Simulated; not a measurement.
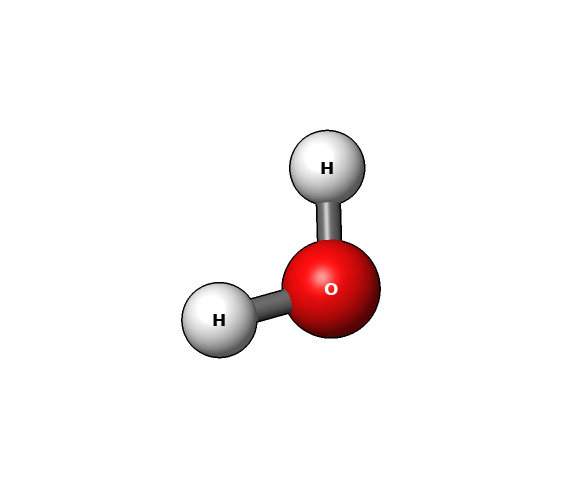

Ball-and-stick drawing of a structure. Every bond is drawn as one stick, whatever its order.

Identify the structure.

Formula H₂O. The point group is C2v. Coordination: 1 O bent.

The parts below concern this one geometry. Atoms keep their numbers from picture to picture. The geometry was computed by an optimisation with PBE0-D4/def2-TZVP.

### Shape

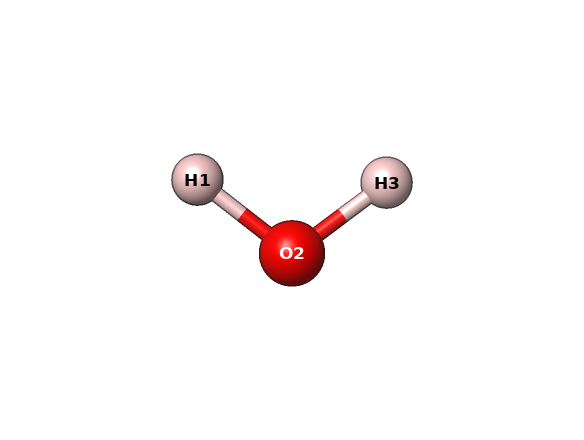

Give these bond angles: H1–O2–H3.

```csv
angle,degrees
H1–O2–H3,105.1
```

### Electronic properties

Properties computed with RKS PBE0-D4/def2-TZVP.

Computed properties:

- dipole moment: 2.07 D
- harmonic zero-point energy: 56.4 kJ/mol

### Vibrations

Harmonic vibrations computed with RKS PBE0-D4/def2-TZVP at a stationary point of the same level.

Question: List the wavenumbers.

Answer: 3 modes: 1622, 3851, 3959 cm⁻¹.

### Charges

The questions are on Mulliken charges. Properties computed with RKS PBE0-D4/def2-TZVP.

List the Mulliken charges.

| atom | value (e) |
| --- | --- |
| H1 | 0.32 |
| O2 | −0.65 |
| H3 | 0.32 |

Mulliken values depend strongly on the basis set and can even reverse the polarity of a bond.

Wall time of the runs with 3 atoms in the input: PBE0-D4/def2-TZVP relaxation, 0.5 s; PBE0-D4/def2-TZVP vibrational analysis, 0.6 s. They ran on 4 threads (processor not recorded). The times give a sense of scale, and aren't a controlled comparison. The program was a development build.
